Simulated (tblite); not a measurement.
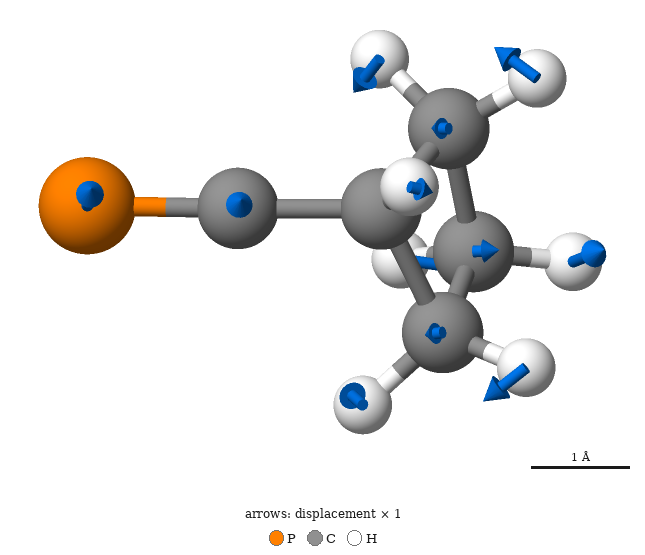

A relaxation of C5H7P. The starting structure is drawn; blue arrows show the displacements, at their true length. The two geometries are superimposed by the best rigid fit.

A ball-and-stick model, seen at a tilt.

These are results of GFN2-xTB geometry optimisation, gas phase in tblite 0.8.0, not measurements. 

Q: What happened in the run?

A: After 69 geometry steps the energy has fallen by 0.248 eV. An H atom moves most after the best rigid fit: 0.85 Å. Largest moves by element: H 0.85 Å, P 0.72 Å, C 0.37 Å. Near-neighbour distances that change, for instance: C–C 1.476 → 1.432 Å, C–C 1.512 → 1.549 Å, C–C 1.500 → 1.534 Å, C–H 1.122 → 1.088 Å. Bond angles that change, for instance: C–C–H 109.3° → 115.7°, C–C–H 106.7° → 112.3°, H–C–H 114.3° → 109.1°. Groups turn about C–C by about 30°, C–C by about 30°, C–C by about 30°.
